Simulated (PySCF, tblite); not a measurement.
**C2H2F2Se, a complex of two parts: NMR shifts, interaction energy, infrared bands, spin-spin couplings and core binding energies**

Aim: the NMR shifts, interaction energy, infrared bands, spin-spin couplings and core binding energies of `F[Se]F` with `C#C`.

Computed with tblite 0.8.0 and PySCF 2.14.0; each step states its level. No surroundings beyond the atoms listed, unless a continuum is named. Atoms count from 0, parts from 1.

## Step 1: Starting point

7 atoms, charge 0, multiplicity 1; geometry: rigid parts in contact. Parts: 1 = atoms 0–2, `F[Se]F`, charge 0; 2 = atoms 3–6, `C#C`, charge 0.

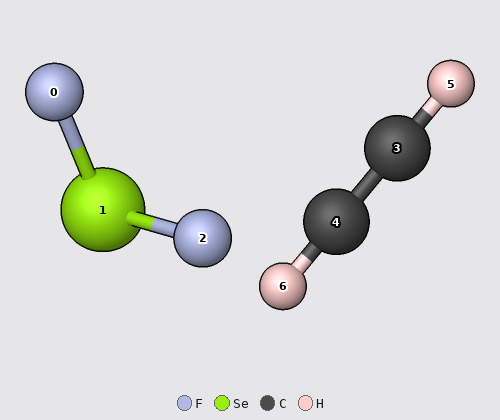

The starting geometry (fluorine light blue, selenium green, carbon dark grey, hydrogen pink), atoms numbered.

## Step 2: Docking the parts with GFN2-xTB

What the job is given:

```
{"job": {"kind": "dock", "xc": "GFN2-xTB", "basis": "xTB"}, "charge": 0, "multiplicity": 1, "parts": [{"atoms": "0-2", "charge": 0, "multiplicity": 1}, {"atoms": "3-6", "charge": 0, "multiplicity": 1}]}
F     -1.321945    -0.393565     0.005018
Se     0.007006     0.809945    -0.008320
F      1.314939    -0.416381     0.003302
C      1.888776     0.451741     3.418960
C      1.994715     1.063469     2.399433
H      1.795182    -0.085715     4.315622
H      2.088182     1.601397     1.503033
```

With the program's defaults for keys left out, this is: GFN2-xTB search for minima from random contacts, gas phase.

Started as:

```console
$ OMP_NUM_THREADS=1 python cluster_run.py task.json out
```

The driver reads the jobs from task.json and runs them one after another.

The program printed:

```text
step      E/eV     max force
  0    -485.63651    0.192
  1    -485.63776    0.173
  2    -485.64058    0.669
  3    -485.64279    0.566
  4    -485.64621    0.276
  5    -485.65506    0.303
  6    -485.66262    0.474
  7    -485.66790    0.308
  8    -485.67024    0.175
  9    -485.67236    0.218
 10    -485.67564    0.305
 11    -485.67992    0.279
 12    -485.68319    0.130
 13    -485.68400    0.070
 14    -485.68427    0.061
 15    -485.68459    0.076
 16    -485.68484    0.084
 17    -485.68522    0.079
 18    -485.68595    0.094
 19    -485.68750    0.165
 20    -485.69098    0.233
 21    -485.69350    0.387
 22    -485.69833    0.168
 23    -485.70459    0.281
 24    -485.71012    0.477
 25    -485.71951    0.320
 26    -485.73229    0.464
 27    -485.74708    0.545
 28    -485.77913    0.499
 29    -485.78769    0.422
 30    -485.79507    0.460
 31    -485.79907    0.369
 32    -485.80325    0.279
 33    -485.80557    0.241
 34    -485.81440    0.412
 35    -485.82340    0.488
 36    -485.82677    0.284
 37    -485.82758    0.073
 38    -485.82791    0.051
 39    -485.82817    0.048
 40    -485.82882    0.070
 41    -485.82959    0.082
 42    -485.83032    0.083
 43    -485.83073    0.079
 44    -485.83102    0.066
 45    -485.83148    0.063
 46    -485.83242    0.082
 47    -485.83420    0.124
 48    -485.83670    0.137
 49    -485.83890    0.105
 50    -485.83964    0.046
 51    -485.83980    0.038
 52    -485.83995    0.040
 53    -485.84017    0.070
 54    -485.84053    0.115
 55    -485.84102    0.105
 56    -485.84156    0.090
 57    -485.84200    0.103
 58    -485.84233    0.118
 59    -485.84275    0.169
 60    -485.84352    0.206
 61    -485.84470    0.278
 62    -485.84596    0.201
 63    -485.84679    0.153
 64    -485.84699    0.070
 65    -485.84706    0.085
 66    -485.84714    0.029
 67    -485.84719    0.021
 68    -485.84726    0.054
 69    -485.84731    0.026
 70    -485.84736    0.021
 71    -485.84742    0.019
 72    -485.84749    0.030
 73    -485.84763    0.049
 74    -485.84780    0.052
 75    -485.84799    0.052
 76    -485.84818    0.070
 77    -485.84851    0.112
 78    -485.84916    0.167
 79    -485.85031    0.208
 80    -485.85183    0.147
 81    -485.85327    0.077
 82    -485.85390    0.110
 83    -485.85405    0.086
 84    -485.85467    0.029
 85    -485.85487    0.042
 86    -485.85502    0.029
 87    -485.85508    0.043
 88    -485.85511    0.010

distinct minima (kcal/mol above the one taken): 0.00 0.64 3.49
by PBE0-D3(BJ)/def2-SVP single points: 0.00 1.62 4.89
binding energy -5.395 kcal/mol
```

Along the way:

```csv
step,energy from step 0 (eV),largest force (eV/Å)
0,0.0000,0.1926
3,-0.0063,0.5658
6,-0.0261,0.4740
9,-0.0359,0.2176
12,-0.0467,0.1305
15,-0.0481,0.0758
18,-0.0494,0.0941
21,-0.0570,0.3874
24,-0.0736,0.4767
27,-0.1106,0.5452
30,-0.1586,0.4602
33,-0.1691,0.2413
36,-0.1903,0.2837
39,-0.1917,0.0483
42,-0.1938,0.0831
45,-0.1950,0.0629
48,-0.2002,0.1367
51,-0.2033,0.0378
54,-0.2040,0.1152
57,-0.2055,0.1021
60,-0.2070,0.2059
63,-0.2103,0.1528
66,-0.2106,0.0297
69,-0.2108,0.0261
72,-0.2110,0.0302
75,-0.2115,0.0526
78,-0.2126,0.1666
81,-0.2168,0.0770
84,-0.2182,0.0289
87,-0.2186,0.0434
88,-0.2186,0.0099
```

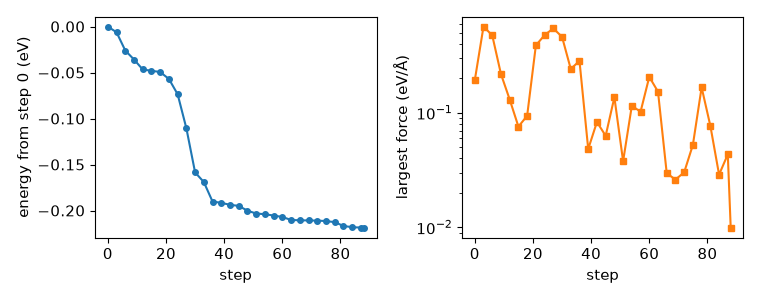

Energy and largest force along the relaxation.

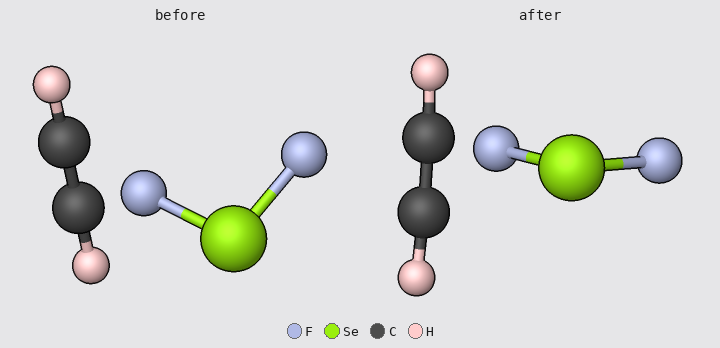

Before and after, at one scale.

Close pairs (by a distance rule), those that changed most:

```csv
bond,before (Å),after (Å),change (Å)
F0–Se1,1.793,1.820,+0.027
C3–C4,1.194,1.201,+0.007
C4–H6,1.050,1.052,+0.003
C3–H5,1.050,1.052,+0.002
Se1–F2,1.793,1.795,+0.002
```

Contacts between the parts in the structure taken on (a selection, picked against the atoms' radii; other short pairs can be missing):

| atoms | distance (Å) | kind (by distance and angle) | angle (°) |
| --- | --- | --- | --- |
| Se1···C3 | 2.81 | inside the van der Waals sum | – |

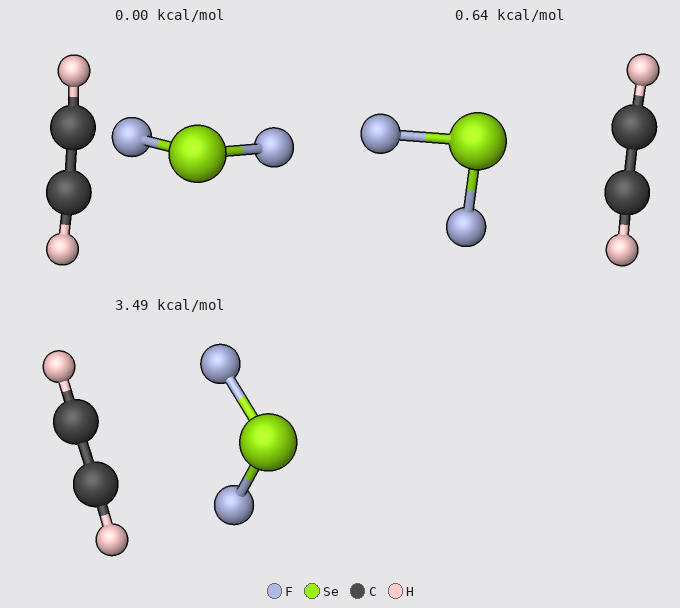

The minima found from 6 starts, with xTB energies counted from the lowest.

## Step 3: Relaxing the molecule at PBE0-D3(BJ)/def2-SVPD

What the job is given:

```
{"job": {"xc": "PBE0", "basis": "def2-SVPD", "d3": "d3bj", "grid": 2, "kind": "geom", "shake": 0.01}, "charge": 0, "multiplicity": 1, "parts": [{"atoms": "0-2", "charge": 0, "multiplicity": 1}, {"atoms": "3-6", "charge": 0, "multiplicity": 1}]}
F     -1.257019    -0.216606    -0.322318
Se    -0.081079     0.334481     0.930420
F      1.159671    -0.766225     0.268055
C      1.804894     0.474558     3.035341
C      2.152028     1.337564     2.296920
H      1.475882    -0.277884     3.708510
H      2.543097     2.111001     1.697273
```

The program printed:

```text
step   0  E = -2677.47055374  max force = 0.035170
step   1  E = -2677.47330369  max force = 0.008274
step   2  E = -2677.47378699  max force = 0.001001
step   3  E = -2677.47391122  max force = 0.001281
step   4  E = -2677.47399162  max force = 0.001107
step   5  E = -2677.47401751  max force = 0.000572
step   6  E = -2677.47402401  max force = 0.000184
optimisation converged
```

It took 64 s on 1 thread of Arm Neoverse V1, shared host; peak memory 0.63 GiB.

The steps of the relaxation:

```csv
step,energy from step 0 (eV),largest force component (eV/Å)
0,0.0000,1.8085
1,-0.0748,0.4255
2,-0.0880,0.0515
3,-0.0914,0.0659
4,-0.0935,0.0569
5,-0.0943,0.0294
6,-0.0944,0.0095
```

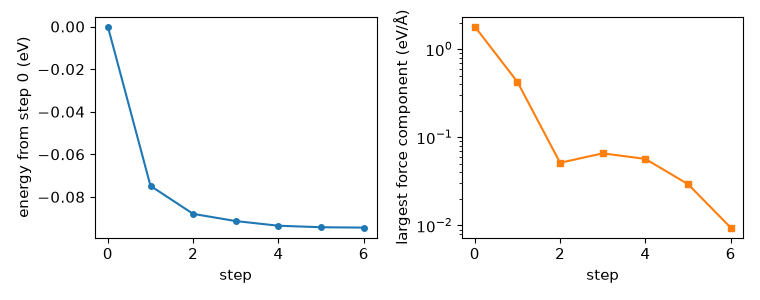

Energy and largest force along the relaxation.

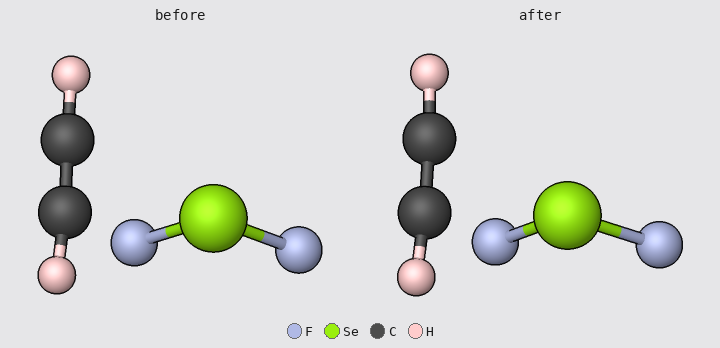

The geometry before (left) and after (right).

Distances of close pairs at the start and the end, largest changes first:

```csv
bond,before (Å),after (Å),change (Å)
C3–C4,1.188,1.217,+0.029
Se1–F2,1.786,1.764,-0.022
C4–H6,1.054,1.075,+0.021
F0–Se1,1.804,1.786,-0.018
C3–H5,1.062,1.075,+0.013
```

The final coordinates are the input of the step that follows.

| at the end point | value |
| --- | --- |
| point group (found at 0.08 Å tolerance) | Cs |
| rotational constants (GHz, main isotopes) | 7.876, 2.084, 1.821 |
| dipole moment (D) | 3.84 |

Contacts at the end point (a selection, picked against the atoms' radii; other short pairs can be missing):

```
   atoms  distance (Å)  kind (by distance and angle)  angle (°)
Se1···C4          2.67  inside the van der Waals sum          –
```

Against the parts relaxed at this level the binding energy is -8.17 kcal/mol, without counterpoise.

## Step 4: NMR shieldings: PBE0/pcSseg-2

What the job is given:

```
{"job": {"kind": "nmr", "xc": "PBE0", "basis": "pcSseg-2"}, "charge": 0, "multiplicity": 1, "parts": [{"atoms": "0-2", "charge": 0, "multiplicity": 1}, {"atoms": "3-6", "charge": 0, "multiplicity": 1}]}
F     -1.286142    -0.071962    -0.185430
Se    -0.008191     0.353652     0.988104
F      1.133457    -0.766520     0.245210
C      1.765480     0.413811     2.981665
C      2.152140     1.296596     2.238577
H      1.483325    -0.361477     3.671274
H      2.551550     2.078273     1.617552
```

Level: GIAO PBE0/pcSseg-2 NMR shielding, non-relativistic, gas phase.

The program printed:

```text
coarse grid: 33240 points
cycle   1  E = -2677.9858877056  dE = -6.438e-01  |g| = 1.255e+00  |ddm| = 2.207e+00
cycle   2  E = -2677.6427562533  dE =  3.431e-01  |g| = 1.885e+00  |ddm| = 1.323e+00
cycle   3  E = -2678.1034946296  dE = -4.607e-01  |g| = 3.531e-01  |ddm| = 1.004e+00
cycle   4  E = -2678.1229515179  dE = -1.946e-02  |g| = 1.051e-01  |ddm| = 2.138e-01
cycle   5  E = -2678.1243300229  dE = -1.379e-03  |g| = 3.399e-02  |ddm| = 7.928e-02
cycle   6  E = -2678.1245287868  dE = -1.988e-04  |g| = 1.181e-02  |ddm| = 2.272e-02
cycle   7  E = -2678.1245485502  dE = -1.976e-05  |g| = 1.870e-03  |ddm| = 7.746e-03
cycle   8  E = -2678.1245495798  dE = -1.030e-06  |g| = 3.661e-04  |ddm| = 2.306e-03
final grid: 69448 points
cycle   9  E = -2678.1245833612  dE = -2.749e-07  |g| = 4.558e-04  |ddm| = 1.728e-03
cycle  10  E = -2678.1245833203  dE =  4.093e-08  |g| = 6.694e-04  |ddm| = 6.783e-04
cycle  11  E = -2678.1245833947  dE = -7.435e-08  |g| = 1.163e-04  |ddm| = 3.896e-04
cycle  12  E = -2678.1245833964  dE = -1.783e-09  |g| = 1.526e-05  |ddm| = 7.001e-05
cycle  13  E = -2678.1245833965  dE = -3.729e-11  |g| = 1.176e-05  |ddm| = 2.131e-05
converged SCF energy = -2678.1245833965

GIAO shielding tensors (ppm)
atom      isotropic    diamagn.    paramagn.     s11        s22        s33       span
  0 F      208.896     470.336    -261.440     -0.631    148.231    479.088    479.720
  1 Se    -753.492    2996.125   -3749.617  -2362.144   -521.769    623.437   2985.581
  2 F      423.597     471.004     -47.407      0.940    291.487    978.364    977.424
  3 C       91.182     259.481    -168.299     14.426     39.534    219.585    205.159
  4 C       91.213     259.513    -168.301     14.406     39.572    219.660    205.255
  5 H       27.430      30.422      -2.993     22.033     25.227     35.028     12.995
  6 H       27.430      30.548      -3.118     22.027     25.235     35.027     13.000

== part 1 alone, relaxed ==
coarse grid: 17936 points
cycle   1  E = -2600.7429548093  dE = -7.735e-01  |g| = 1.208e+00  |ddm| = 1.634e+00
cycle   2  E = -2600.4385420823  dE =  3.044e-01  |g| = 1.788e+00  |ddm| = 1.103e+00
cycle   3  E = -2600.8422526294  dE = -4.037e-01  |g| = 3.258e-01  |ddm| = 8.234e-01
cycle   4  E = -2600.8586565613  dE = -1.640e-02  |g| = 8.278e-02  |ddm| = 1.555e-01
cycle   5  E = -2600.8592176530  dE = -5.611e-04  |g| = 6.545e-03  |ddm| = 2.641e-02
cycle   6  E = -2600.8592205560  dE = -2.903e-06  |g| = 1.211e-03  |ddm| = 3.223e-03
final grid: 36288 points
cycle   7  E = -2600.8591768223  dE = -5.711e-08  |g| = 1.375e-03  |ddm| = 1.436e-03
cycle   8  E = -2600.8591762843  dE =  5.380e-07  |g| = 2.313e-03  |ddm| = 1.550e-03
cycle   9  E = -2600.8591771070  dE = -8.228e-07  |g| = 2.592e-04  |ddm| = 9.886e-04
cycle  10  E = -2600.8591771171  dE = -1.007e-08  |g| = 4.597e-05  |ddm| = 1.434e-04
cycle  11  E = -2600.8591771174  dE = -3.174e-10  |g| = 6.625e-06  |ddm| = 2.051e-05
converged SCF energy = -2600.8591771174

GIAO shielding tensors (ppm)
atom      isotropic    diamagn.    paramagn.     s11        s22        s33       span
  0 F      382.796     465.247     -82.450    -21.925     69.460   1100.853   1122.778
  1 Se   -2033.937    2992.736   -5026.673  -4673.846  -1934.566    506.600   5180.446
  2 F      382.658     465.244     -82.586    -21.530     68.835   1100.669   1122.199

== part 2 alone, relaxed ==
coarse grid: 3416 points
cycle   1  E = -77.2288680378  dE =  9.592e-02  |g| = 3.220e-01  |ddm| = 1.410e+00
cycle   2  E = -77.2331710298  dE = -4.303e-03  |g| = 2.836e-01  |ddm| = 4.125e-01
cycle   3  E = -77.2543837629  dE = -2.121e-02  |g| = 1.524e-02  |ddm| = 2.583e-01
cycle   4  E = -77.2544457476  dE = -6.198e-05  |g| = 1.886e-03  |ddm| = 2.952e-02
cycle   5  E = -77.2544464166  dE = -6.691e-07  |g| = 6.218e-05  |ddm| = 3.444e-03
final grid: 33160 points
cycle   6  E = -77.2566730626  dE = -2.572e-05  |g| = 3.089e-03  |ddm| = 3.117e-02
cycle   7  E = -77.2566736165  dE = -5.539e-07  |g| = 2.784e-03  |ddm| = 6.336e-03
cycle   8  E = -77.2566757038  dE = -2.087e-06  |g| = 1.058e-04  |ddm| = 3.003e-03
cycle   9  E = -77.2566757054  dE = -1.645e-09  |g| = 1.532e-05  |ddm| = 1.267e-04
cycle  10  E = -77.2566757055  dE = -2.663e-11  |g| = 5.344e-06  |ddm| = 7.014e-06
converged SCF energy = -77.2566757055

GIAO shielding tensors (ppm)
atom      isotropic    diamagn.    paramagn.     s11        s22        s33       span
  0 C      107.591     261.551    -153.960     21.844     21.845    279.084    257.239
  1 C      107.591     261.551    -153.960     21.844     21.845    279.083    257.239
  2 H       29.920      31.104      -1.185     24.818     24.818     40.124     15.306
  3 H       29.920      31.104      -1.185     24.818     24.818     40.124     15.306
```

It took 37 s on 1 thread of Arm Neoverse V1, shared host; peak memory 0.85 GiB.

No reference compound was run at this level, so shieldings alone are listed. Atoms listed in one row are averaged.

```
 atoms                       environment  σ (ppm)
C3, C4             carbon bonded to C, H     91.2
H5, H6  hydrogen on a carbon bonded to C    27.43
    F0             fluorine bonded to Se    208.9
    F2             fluorine bonded to Se    423.6
   Se1            selenium bonded to 2 F     -753
```

The run also stored atomic charges by several schemes (e):

```
 atoms  Mulliken    IAO  Hirshfeld  ESP fit
    F0     -0.33  -0.50      -0.22    -0.20
   Se1      0.53   0.89       0.32     0.26
    F2     -0.30  -0.47      -0.18    -0.19
C3, C4     -0.04  -0.19      -0.07    -0.19
```

ESP fit charges:

| atom | value (e) |
| --- | --- |
| F0 | -0.20 |
| Se1 | 0.26 |
| F2 | -0.19 |
| C3 | -0.20 |
| C4 | -0.18 |
| H5 | 0.26 |
| H6 | 0.25 |

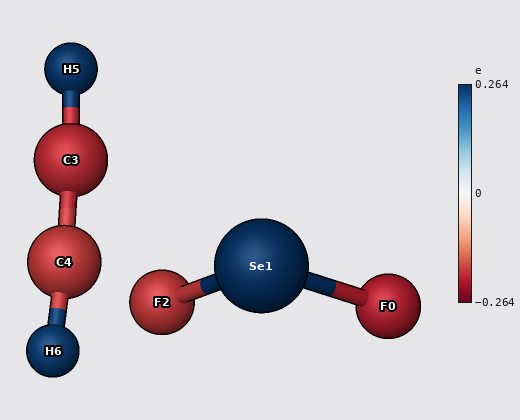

ESP fit charges, as colours on the atoms.

Mayer bond orders: F0–Se1 0.83, Se1–F2 0.90, C3–C4 2.51.

What binding changes (parts relaxed alone, same level, their own basis):

```
atom  σ alone (ppm)  σ in the cluster  shift on binding (ppm)
 Se1       -2033.94           -753.49                -1280.45
  F0         382.80            208.90                 +173.90
  F2         382.66            423.60                  -40.94
  C3         107.59             91.18                  +16.41
  C4         107.59             91.21                  +16.38
  H5          29.92             27.43                   +2.49
  H6          29.92             27.43                   +2.49
```

(Part 1 of 3 ends here.)
